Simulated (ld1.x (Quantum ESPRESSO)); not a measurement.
# Pseudopotential generation for Dy: RRKJ, PBE

Do these settings give a usable potential? It is generated, then checked for transferability, scattering, ghosts and hardness.

Method: ld1.x (Quantum ESPRESSO) 7.5, PBE, scalar-relativistic.

## 1. The atom and the settings

Typed settings, in words:

- element: dysprosium (Dy, Z = 66)
- type: norm-conserving RRKJ (Kleinman–Bylander form)
- frozen core: [Kr] 4d10
- valence charge: 20
- reference configuration: 4f10 5s2 5p6 5d0 6s2 6p0
- partial waves: 5p (bound): rc 2.10 bohr; 5d (bound, empty): rc 3.70 bohr; 4f (bound): rc 0.85 bohr; 5s (bound): rc 1.65 bohr
- occupied shells without a wave: 6s
- local potential: the s channel
- core correction: Bessel-smoothed model core inside 0.60 bohr

The nodes and maxima of the atom's own shells, from an earlier all-electron run, set the scale for the radii.

All-electron outer shells of the reference configuration (PBE, scalar-relativistic, ld1.x):

| shell | level (eV) | outermost node (bohr) | outermost maximum (bohr) |
| --- | --- | --- | --- |
| 4p | -291.60 | 0.28 | 0.51 |
| 4d | -153.01 | 0.26 | 0.53 |
| 5s | -48.92 | 0.63 | 1.16 |
| 5p | -25.35 | 0.67 | 1.33 |
| 6s | -3.75 | 1.57 | 3.48 |
| 4f | -3.11 | – | 0.54 |
| 5d | -1.17 | 0.76 | 2.11 |
| 6p | -1.16 | 1.93 | 4.82 |

## 2. Generation

File Dy.in:

```
 &input
   title='Dy', zed=66., rel=1, dft='PBE', iswitch=3,
   config='[Xe] 4f10 5d0 6s2 6p0',
   nld=4, rlderiv=4.00, eminld=-6.0, emaxld=5.0, deld=0.02
 /
 &inputp
   pseudotype=2, tm=.false., lloc=0,
   nlcc=.true., new_core_ps=.true., rcore=0.60,
   file_pseudopw='Dy.UPF', file_wfcaegen='ae.wfc', file_wfcncgen='nc.wfc', file_beta='beta', file_chi='chi'
 /
4
5P  2  1   6.00   0.00  2.10  2.10  0.0
5D  3  2   0.00   0.00  3.70  3.70  0.0
4F  4  3  10.00   0.00  0.85  0.85  0.0
5S  1  0   2.00   0.00  1.65  1.65  0.0
 &test
   configts(1)='4f10 5s2 5p6 5d0 6s2 6p0'
 /
```

Command:

```sh
$ ld1.x < Dy.in > Dy.out
```

The output, Dy.out (without the banner and most projector matrices):

```text
     Program LD1 v.7.5
     --------------------------- All-electron run ----------------------------

     Dy
     scalar relativistic calculation

     atomic number is 66.00
     dft =PBE   lsd =0 sic =0 latt =0  beta=0.20 tr2=1.0E-14
     Exchange-correlation= PBE
                           (   1   4   3   4   0   0   0)
     mesh =1265 r(mesh) = 100.51885 a.u. xmin = -7.00 dx = 0.01250
     1 Ry =  13.60569312 eV, c = 137.03599908

     n l     nl                  e(Ry)          e(Ha)          e(eV)
     1 0     1S 1( 2.00)     -3944.1473     -1972.0737    -53662.8578
     2 0     2S 1( 2.00)      -656.7874      -328.3937     -8936.0482
     2 1     2P 1( 6.00)      -582.7096      -291.3548     -7928.1676
     3 0     3S 1( 2.00)      -146.1942       -73.0971     -1989.0740
     3 1     3P 1( 6.00)      -123.4577       -61.7288     -1679.7271
     4 0     4S 1( 2.00)       -28.9153       -14.4576      -393.4120
     4 1     4P 1( 6.00)       -21.4321       -10.7160      -291.5981
     3 2     3D 1(10.00)       -94.2416       -47.1208     -1282.2229
     5 0     5S 1( 2.00)        -3.5954        -1.7977       -48.9178
     5 1     5P 1( 6.00)        -1.8631        -0.9315       -25.3485
     4 2     4D 1(10.00)       -11.2462        -5.6231      -153.0128
     4 3     4F 1(10.00)        -0.2284        -0.1142        -3.1081
     5 2     5D 1( 0.00)        -0.0860        -0.0430        -1.1706
     6 0     6S 1( 2.00)        -0.2753        -0.1377        -3.7460
     6 1     6P 1( 0.00)        -0.0852        -0.0426        -1.1592

     final scf error:  4.5E-15 reached in  29 iterations

     Etot =  -24314.518395 Ry,  -12157.259197 Ha, -330815.875713 eV

     Ekin =   26234.785417 Ry,   13117.392708 Ha,  356942.439526 eV
     Encl =  -59505.737388 Ry,  -29752.868694 Ha, -809616.801953 eV
     Eh   =    9482.429443 Ry,    4741.214722 Ha,  129015.025066 eV
     Exc  =    -525.995867 Ry,    -262.997934 Ha,   -7156.538353 eV

     normalization and overlap integrals

     s(1S/1S) =  1.000000  <r> =   0.0211  <r2> =    0.0006  r(max) =   0.0134
     s(2S/2S) =  1.000000  <r> =   0.0898  <r2> =    0.0095  r(max) =   0.0760
     s(2P/2P) =  1.000000  <r> =   0.0795  <r2> =    0.0077  r(max) =   0.0614
     s(3S/3S) =  1.000000  <r> =   0.2345  <r2> =    0.0628  r(max) =   0.2145
     s(3P/3P) =  1.000000  <r> =   0.2334  <r2> =    0.0631  r(max) =   0.2118
     s(4S/4S) =  1.000000  <r> =   0.5299  <r2> =    0.3169  r(max) =   0.4955
     s(4P/4P) =  1.000000  <r> =   0.5616  <r2> =    0.3588  r(max) =   0.5145
     s(3D/3D) =  1.000000  <r> =   0.2121  <r2> =    0.0528  r(max) =   0.1734
     s(5S/5S) =  1.000000  <r> =   1.3013  <r2> =    1.9082  r(max) =   1.1593
     s(5P/5P) =  1.000000  <r> =   1.5468  <r2> =    2.7304  r(max) =   1.3302
     s(4D/4D) =  1.000000  <r> =   0.6098  <r2> =    0.4317  r(max) =   0.5341
     s(4F/4F) =  1.000000  <r> =   0.8818  <r2> =    1.0934  r(max) =   0.5408
     s(5D/5D) =  1.000000  <r> =   3.5232  <r2> =   16.1394  r(max) =   2.1124
     s(6S/6S) =  1.000000  <r> =   4.1141  <r2> =   19.3101  r(max) =   3.4828
     s(6P/6P) =  1.000000  <r> =   5.9474  <r2> =   40.9488  r(max) =   4.8203

     ------------------------ End of All-electron run ------------------------

     --------------------- Generating NC pseudopotential ---------------------

      Generating local pot.: lloc=0, matching radius rcloc =   1.6500

      Computing core charge for nlcc:

       r > 0.61 : true rho core
      Core charge pseudized with two Bessel functions
      Integrated core pseudo-charge :  26.77

      Wfc   5P  rcut= 2.086  Estimated cut-off energy=       41.72 Ry
      This function has    0 nodes for 0 < r <    2.086

      Wfc   5D  rcut= 3.707  Estimated cut-off energy=       16.92 Ry
      This function has    0 nodes for 0 < r <    3.707

      Wfc   4F  rcut= 0.848  Estimated cut-off energy=      409.34 Ry
      This function has    0 nodes for 0 < r <    0.848

     ------------------- End of pseudopotential generation -------------------

     [... the all-electron block is printed once more ...]


     Computing logarithmic derivative in   4.02134
     Message from routine compute phi:
     negative determinant

      ld=  -0.179501 f2ae  0.079127 faenor  0.579718
     Computing logarithmic derivative in   4.02134
     Computing the partial wave expansion
       no projector for channel:   0
     R is outside the sphere for l=    1 j= 0.00
     R is outside the sphere for l=    2 j= 0.00
     R is outside the sphere for l=    3 j= 0.00

     ---------------------- Testing the pseudopotential ----------------------

     Dy
     scalar relativistic calculation

     atomic number is 66.00   valence charge is 20.00
     dft =PBE   lsd =0 sic =0 latt =0  beta=0.20 tr2=1.0E-14
     mesh =1265 r(mesh) = 100.51885 xmin = -7.00 dx = 0.01250

     n l     nl             e AE (Ry)        e PS (Ry)    De AE-PS (Ry)
     4 3     4F   1(10.00)       -0.22844       -0.22844        0.00000
     1 0     5S   1( 2.00)       -3.59539       -3.59540        0.00001
     2 1     5P   1( 6.00)       -1.86308       -1.86308        0.00000
     3 2     5D   1( 0.00)       -0.08603       -0.08603       -0.00000
     2 0     6S   1( 2.00)       -0.27532       -0.28840        0.01307  !
     3 1     6P   1( 0.00)       -0.08520       -0.08603        0.00082

     eps = 4.9E-15  iter = 18

     Etot =  -24314.518395 Ry,  -12157.259197 Ha, -330815.875713 eV
     Etotps =  -390.892754 Ry,    -195.446377 Ha,   -5318.366855 eV

     Ekin =     372.005459 Ry,     186.002730 Ha,    5061.392116 eV
     Encl =    -582.226384 Ry,    -291.113192 Ha,   -7921.593509 eV
     Ehrt =     281.515040 Ry,     140.757520 Ha,    3830.207247 eV
     Ecxc =    -139.094169 Ry,     -69.547084 Ha,   -1892.472574 eV
     (Ecc =     -93.085500 Ry,     -46.542750 Ha,   -1266.492751 eV)
     Epseu=    -323.092701 Ry,    -161.546350 Ha,   -4395.900136 eV

     ---------------------- End of pseudopotential test ----------------------
```

Run time: 1.9 s. Hardware: 1 thread of Neoverse-V2, shared host. This counts the later configuration tests of the new file too.

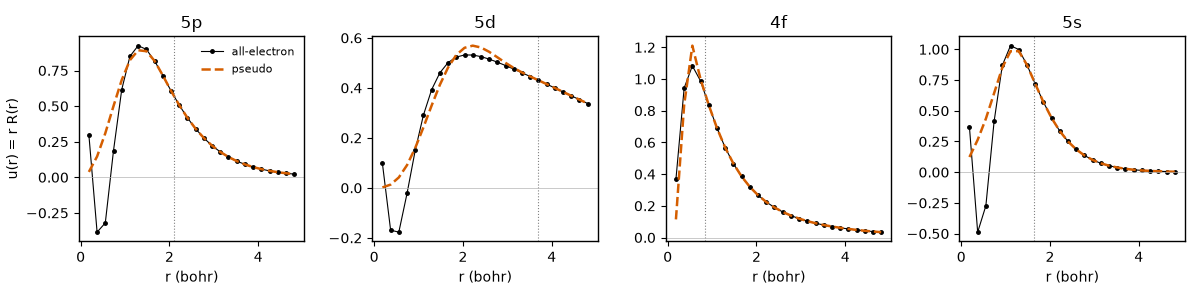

All-electron and pseudo partial waves (5p, 5d, 4f, 5s), with the matching radii dotted. The curves join 26 sampled radii, too few to resolve the innermost nodes.

(Continued in part 2 of 2.)
